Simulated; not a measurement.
# In: properties of a relaxed candidate

This session takes a relaxed cell of In and sets out to compute bands, density of states and charges.

Program: an electronic-structure code. Level of theory: DFT PBE, scalar-relativistic, plane waves, PAW. These are calculated values, not measurements.

### Step 1. The starting structure

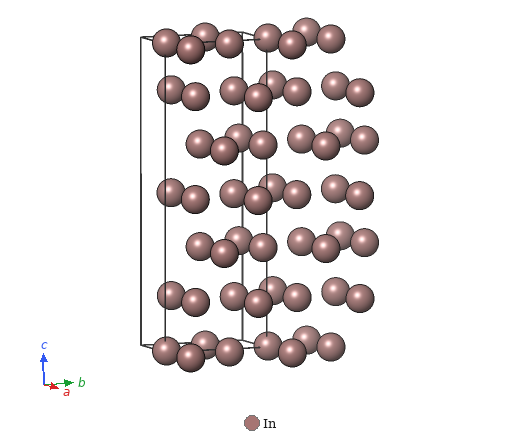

The starting structure, seen slightly off an axis (indium brown). 2×2×1 cells are drawn. Atoms on the faces are drawn again on the opposite ones. The cell drawn here is the conventional one.

The space group C2 holds at a tolerance of 0.01 Å; at 0.001 Å the coordinates give P1. Cell or atoms stand a little off a more symmetric structure (P-6m2 at a tolerance of 0.3 Å), so results at this geometry aren't those of that ideal crystal.

Structure file:

```cif
data_structure
_symmetry_space_group_name_H-M 'C2'
_symmetry_Int_Tables_number 5
_cell_length_a 3.3986
_cell_length_b 5.8747
_cell_length_c 16.5830
_cell_angle_alpha 90.000
_cell_angle_beta 90.021
_cell_angle_gamma 90.000
_cell_volume 331.09
loop_
_atom_site_label
_atom_site_type_symbol
_atom_site_symmetry_multiplicity
_atom_site_Wyckoff_symbol
_atom_site_fract_x
_atom_site_fract_y
_atom_site_fract_z
_atom_site_occupancy
In1 In 4 c 0.00053 0.49877 0.83351 1
In2 In 4 c 0.99894 0.83389 0.33396 1
In3 In 2 b 0.50000 0.66763 0.50000 1
In4 In 2 a 0.00000 0.83165 0.00000 1
```

It is the end of an earlier relaxation with the same method, from a generated guess; it is a trial structure. At a tolerance of 0.05 Å it has space group P-6m2 (No. 187); it has 27.59 Å³/atom, an uncorrected energy of +0.00 eV/atom over the standard state.

### Step 2. Electronic structure at the relaxed geometry

input.yaml reads:

```yaml
crystal:
  lattice:
    - [3.3985544636, -0.0100867833, 0.0081041643]
    - [-1.6947228772, 2.9423592545, 0.0023379514]
    - [-0.0336069228, -0.0363976556, 16.5828994497]
  atoms:
    - { symbol: In, position: [0.7501695842, 0.2519359694, 0.3335228767] }
    - { symbol: In, position: [0.4166477923, 0.5816985764, 0.8339756343] }
    - { symbol: In, position: [0.4144178315, 0.5806385443, 0.166017739] }
    - { symbol: In, position: [0.7512356951, 0.2520140394, 0.6665069131] }
    - { symbol: In, position: [0.0818878393, 0.91420492, 0.9999881089] }
    - { symbol: In, position: [0.418974591, 0.586174617, 0.4999887279] }
basis:
  ecutwfc: 420
kpoints:
  mp_grid: { grid: [12, 12, 4] }
  band_path:
    path:
      - [[0.0, 0.0, 0.0], [-0.5, 0.0, 0.0]]
      - [[0.0, 0.0, 0.5], [0.0, 0.0, 0.0], [-0.5, 0.5, 0.0]]
      - [[0.0, 0.5, -0.5], [0.0, 0.0, 0.0], [-0.5, 0.5, -0.5]]
      - [[0.0, 0.5, 0.0], [0.0, 0.0, 0.0], [-0.5, 0.0, -0.5]]
    npoints: 14
hamiltonian:
  xc: pbe
scf:
  occupations: { method: gaussian, width: 0.1 }
  n_extra_bands: 15
output:
  forces: true
  stress: true
  eigenvalues: true
  populations: true
  dos: { projected: true, de: 0.02, nscf_kmesh: { grid: [15, 15, 5] } }
  bader: true
```

Started as:

```bash
$ dft run input.yaml --threads 1 --pin off --max-ram 3072MiB --backend cpu --events-out ev --progress --plain --runs-dir out
```

What it wrote:

```text
Warning: RAYON_NUM_THREADS=1 ignored (pool sized by the plan → 1); use --threads N
scf.n_extra_bands = 15 over 39 filled bands (N_el = 78.0): the run solves 54 bands
Engine: dft, x86_64-unknown-linux-gnu
Pseudopotentials: kind: paw
Pseudopotential: In, paw, valence charge 13, recommended cutoff 420 eV (normal), In.paw
Functional definition: PBE
  parameter kappa = 0.804
  parameter beta = 0.06672455060314922
  exchange = pbe_x(kappa = kappa, mu = beta*pi^2/3)
  correlation = pbe_c(beta = beta)
Crystal: 6 atoms, lattice volume = 165.543 Å³
Basis set: ecut = 420 eV, 3235 PW (Γ), exchange–correlation on 48×48×240 points (8 copies of the dense FFT grid, shifted against one another)
Bands: 54, of which v1, the nominal top of the filled ones, is band 39 counted from 1 (38 counted from 0)
Symmetry: 1 space group operations
Space group: P1 (ITA 1), of the structure as read, at distance tolerance 5.5e-5 Å
k-points: 292 of 576 (time reversal used)
Non-local potential: In, projectors of the file, l = 0: 2, l = 1: 2, l = 2: 2, l = 3: 2
PAW form: soft (Blöchl's): semilocal exchange-correlation on the pseudo side does not see the compensation charge
PAW one-centre angular grid: In, 590 points (default); XC on 64 Gauss nodes
Initial density: superposition of atomic densities (neutral atoms: chi_scale 0, normalization atom), corrected by the library's trained network
Initial wavefunctions: pseudopotential atomic-orbital guess
Functional: x = pbe(κ = 0.804, μ = 0.2195149727645171), c = pbe(β = 0.06672455060314922)
SCF iter   1: F=—  HF=-33587.056496 eV  |F-HF|=—  |Δ(HF+E_count)|=         —  Δρ=1.34e-3  dr2=2.60e-3  ethr=1.77e-3  ⟨swp⟩=6.5  Hψ=63293  notcnv=0  defer=572
preconditioner: auto → Kerker (q_TF=auto, 2.407 Å⁻¹)  [metal: Δε(μ)=0.011 eV  Ē_g=16.375 eV  σ=0.100 eV  W_gap=0.06  n_scr=42 (ndim 8)  ℏωp=25.5 eV  f_vac=0.000  D(μ)=2.74/eV (n_scr^D=8)]
SCF iter   2: F=—  HF=-33587.050710 eV  |F-HF|=—  |Δ(HF+E_count)|=   5.79e-3  Δρ=6.03e-4  dr2=1.29e-3  ethr=3.33e-6  ⟨swp⟩=2.0  Hψ=29374  notcnv=0  defer=715
SCF iter   3: F=—  HF=-33587.050605 eV  |F-HF|=—  |Δ(HF+E_count)|=   1.05e-4  Δρ=3.89e-4  dr2=3.95e-4  ethr=1.66e-6  ⟨swp⟩=2.0  Hψ=24871  notcnv=0  defer=715
SCF iter   4: F=—  HF=-33587.050620 eV  |F-HF|=—  |Δ(HF+E_count)|=   1.47e-5  Δρ=1.60e-4  dr2=3.62e-5  ethr=5.06e-7  ⟨swp⟩=2.0  Hψ=14782  notcnv=0  defer=715
SCF iter   5: F=—  HF=-33587.050557 eV  |F-HF|=—  |Δ(HF+E_count)|=   6.27e-5  Δρ=1.40e-5  dr2=3.77e-7  ethr=4.64e-8  ⟨swp⟩=2.0  Hψ=24676  notcnv=0  defer=715
SCF iter   6: F=-33587.050557 eV  HF=-33587.050557 eV  |F-HF|=2.21e-8  |Δ(HF+E_count)|=   1.93e-7  Δρ=5.57e-6  dr2=4.91e-8  ethr=1.28e-10  ⟨swp⟩=9.6  Hψ=68158  notcnv=0
SCF 1 converged in 6 iterations: F = -33587.050557 eV  dr2 = 4.91e-8
NSCF: frozen V_eff on 102 k-points
NSCF: frozen V_eff on 563 k-points
SCF converged after 6 iterations
Free energy (F): -33587.050557 eV
Harris-Foulkes:  -33587.050557 eV  (|F-HF|=2.21e-8)
Internal energy: -33587.036794 eV  (E = F + TS)
E sigma→0 (E₀):  -33587.043675 eV
Entropy (-TS):   -0.013764 eV (-2.294 meV/atom)
Fermi energy:    9.513896 eV
--- Per-component energies (eV) ---
  E_band       = -192.608851
  E_kinetic    = 1444.713173
  E_local      = -6643.473597  (includes V_loc(G=0)·N_el)
  E_nonlocal   = 2196.135178
  E_hartree    = 2600.036148
  E_xc         = -1294.889639
  E_vxc        = -598.231117  (∫ρ·V_xc dr)
  E_paw        = -24911.649354  (= ΣΔE_a)
  E_vpaw       = -1791.833539  (= ΣTr[D̂ρ^β])
  E_aug_tail   = 0.000152  (compensation charges beyond the density's cutoff)
  E_ewald      = -6977.908855
  E_smearing   = -0.013764  (= −TS)
  E_closure    = -0.000000  (closes the sum)
  Σ components = -33587.050557   (vs F -33587.050557, Δ=0.00e0)
--- Forces (eV/Å), atoms counted from 1 ---
  atom   1  In    -0.00030382     0.00023173     0.00030139
  atom   2  In    -0.00028595    -0.00001357     0.00170942
  atom   3  In     0.00027660     0.00039608    -0.00114911
  atom   4  In    -0.00028953     0.00041096    -0.00192849
  atom   5  In     0.00073897    -0.00066041     0.00012490
  atom   6  In    -0.00013634    -0.00036470     0.00094185
  max |Σ_I F_I| component: 8.69e-8 eV/Å
--- Stress (GPa, compression-positive) ---
       -0.013358       0.007204      -0.001361
        0.007204      -0.004175       0.000186
       -0.001361       0.000186       0.004448
  P = ⅓ Tr σ = -0.0044 GPa (-0.044 kbar)
--- Band table (eV; the first three rows and the last of 292) ---
  k-point 0: bands = ["-5.1028", "-5.0847", "-5.0846", "-5.0594", "-5.0549", "-5.0503", "-5.0501", "-5.0469", "-5.0461", "-5.0426", "-5.0405", "-5.0373", "-5.0369", "-5.0342", "-5.0202", "-5.0166", "-5.0116", "-5.0083", "-4.9411", "-4.9387", "-4.8982", "-4.8973", "-4.8869", "-4.8839", "-4.8167", "-4.8150", "-4.8142", "-4.8131", "-4.7781", "-4.7778", "0.3445", "0.9219", "0.9462", "2.7169", "2.7458", "5.2688", "6.3895", "10.0741", "10.0988", "15.2323", "15.2818", "17.4674", "17.5149", "17.8889", "17.9222", "17.9312", "17.9861", "18.8360", "18.8816", "18.9106", "18.9329", "19.3570", "19.3832", "19.7550"]
  k-point 1: bands = ["-5.1015", "-5.0917", "-5.0774", "-5.0622", "-5.0534", "-5.0528", "-5.0505", "-5.0492", "-5.0450", "-5.0415", "-5.0412", "-5.0376", "-5.0312", "-5.0280", "-5.0227", "-5.0192", "-5.0138", "-5.0106", "-4.9372", "-4.9349", "-4.9102", "-4.9085", "-4.8729", "-4.8711", "-4.8325", "-4.8316", "-4.8002", "-4.8000", "-4.7803", "-4.7800", "0.3810", "0.6749", "1.2691", "2.1681", "3.3669", "4.7942", "6.9370", "8.9452", "11.2958", "13.8900", "16.6473", "17.4964", "17.5436", "17.7229", "17.7668", "18.1335", "18.1756", "18.6381", "18.6743", "19.0721", "19.0996", "19.2085", "19.3319", "19.3584"]
  k-point 2: bands = ["-5.0983", "-5.0970", "-5.0728", "-5.0656", "-5.0540", "-5.0524", "-5.0508", "-5.0504", "-5.0471", "-5.0436", "-5.0364", "-5.0325", "-5.0283", "-5.0252", "-5.0243", "-5.0208", "-5.0173", "-5.0142", "-4.9305", "-4.9284", "-4.9206", "-4.9184", "-4.8582", "-4.8570", "-4.8471", "-4.8458", "-4.7919", "-4.7915", "-4.7847", "-4.7839", "0.4863", "0.4956", "1.6772", "1.6836", "4.0592", "4.0728", "7.8800", "7.8868", "12.5640", "12.5682", "17.5743", "17.5918", "17.6204", "17.6385", "18.0056", "18.0211", "18.3380", "18.3766", "18.4299", "18.4682", "19.1756", "19.2033", "19.2855", "19.3135"]
  k-point 291: bands = ["-5.2140", "-5.2094", "-5.1643", "-5.1383", "-5.1312", "-5.1251", "-5.1147", "-5.0816", "-5.0725", "-5.0581", "-5.0266", "-5.0237", "-5.0205", "-4.9933", "-4.9129", "-4.9033", "-4.8670", "-4.8446", "-4.8225", "-4.7924", "-4.7882", "-4.7850", "-4.7738", "-4.7722", "-4.7611", "-4.7582", "-4.7573", "-4.7511", "-4.7494", "-4.7443", "4.8751", "4.9499", "5.3227", "5.6239", "5.9940", "6.3912", "6.7674", "6.9256", "8.5821", "8.6059", "9.0121", "9.0355", "11.9437", "12.1505", "12.9440", "13.3997", "13.6256", "13.6347", "14.9366", "14.9449", "15.5298", "16.0576", "16.9003", "16.9186"]
--- Löwdin populations: 6 sites ---
  site symbol       q [e]
     0     In     12.9846
     1     In     12.9772
     2     In     12.9772
     3     In     12.9846
     4     In     12.9869
     5     In     12.9806
  spilling = 0.001396 (of n_electrons = 78.000000)
--- Bader charges: 6 sites ---
  site symbol  charge [e]  shift [e]
     0     In     -0.0028     0.0000
     1     In      0.0048     0.0000
     2     In      0.0049     0.0000
     3     In     -0.0028     0.0000
     4     In     -0.0082     0.0000
     5     In      0.0041     0.0000
  estimated error of the sums over rays = 1.8e-5 e
```

Wall time 6.1 min (1 thread of Intel Xeon 6975P-C (Granite Rapids), shared host); peak memory 2.9 GiB.

By site:

```tsv
atom	Löwdin electrons	Bader charge (e)	Bader volume (Å³)
In1	12.98	-0.00	27.7
In2	12.98	+0.00	27.6
In3	12.98	+0.00	27.6
In4	12.98	-0.00	27.7
In5	12.99	-0.01	27.5
In6	12.98	+0.00	27.5
```

From bands.tsv, the levels nearest the Fermi level at the path's corners, in eV from the Fermi level:

```tsv
point	band 34	band 35	band 36	band 37	band 38	band 39	band 40	band 41
Γ	-6.80	-6.77	-4.25	-3.12	0.56	0.58	5.72	5.77
X	-3.83	-3.54	-3.53	-2.17	-2.14	-1.71	-1.68	0.19
Y	-7.83	-5.46	-5.44	-1.63	-1.63	3.05	3.05	8.06
Γ	-6.80	-6.77	-4.25	-3.12	0.56	0.58	5.72	5.77
Z	-3.84	-3.55	-3.55	-2.17	-2.15	-1.72	-1.69	0.18
R2	-3.87	-3.50	-3.10	-2.73	-2.57	-0.92	-0.90	-0.48
Γ	-6.80	-6.77	-4.25	-3.12	0.56	0.58	5.72	5.77
T2	-3.89	-3.52	-3.12	-2.75	-2.59	-0.93	-0.91	-0.50
U2	-3.83	-3.52	-3.51	-2.17	-2.14	-1.70	-1.67	0.20
Γ	-6.80	-6.77	-4.25	-3.12	0.56	0.58	5.72	5.77
V2	-3.88	-3.50	-3.11	-2.74	-2.58	-0.92	-0.90	-0.49
```

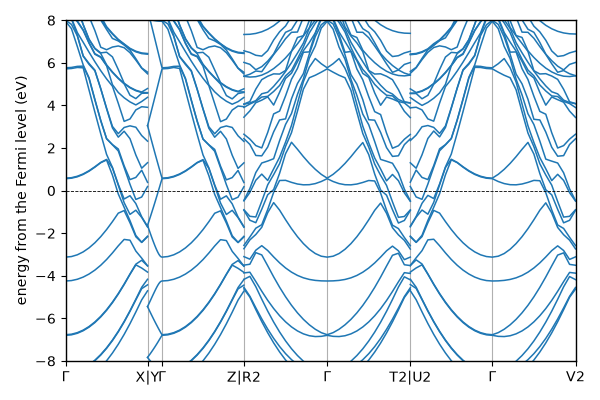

Bands along the path. Deeper bands lie below the window drawn.

States per cell in windows of 1 eV, from dos.tsv and pdos.tsv (zero at the Fermi level):

```csv
from,to,total,In 5s,In 5p
-8,-7,1.27,0.62,0.64
-7,-6,1.62,0.75,0.86
-6,-5,1.97,0.95,1.00
-5,-4,2.39,1.33,1.03
-4,-3,2.33,1.41,0.89
-3,-2,2.18,1.23,0.93
-2,-1,2.34,0.50,1.80
-1,0,3.01,0.80,2.16
0,1,3.06,0.81,2.17
1,2,3.16,0.69,2.35
2,3,3.45,0.63,2.64
3,4,3.76,0.48,3.00
4,5,4.06,0.38,3.28
5,6,3.82,0.28,3.07
```

A further 61 or so states lie below the table's range.

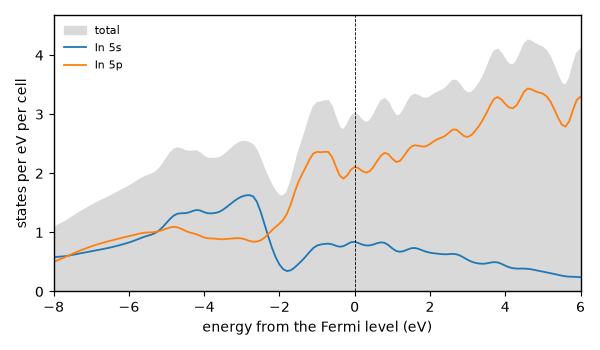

Total and projected density of states, smoothed over about 0.40 eV.

### Step 3. Results

| quantity | value |
| --- | --- |
| gap | none (metal) |
| states at the Fermi level | 3.26 per eV per cell |
| Bader charges | In -0.01 to +0.00 e |

In words: It comes out metallic. Of the projected weight within 0.25 eV of the Fermi level, the largest part is In 5p (71 %).
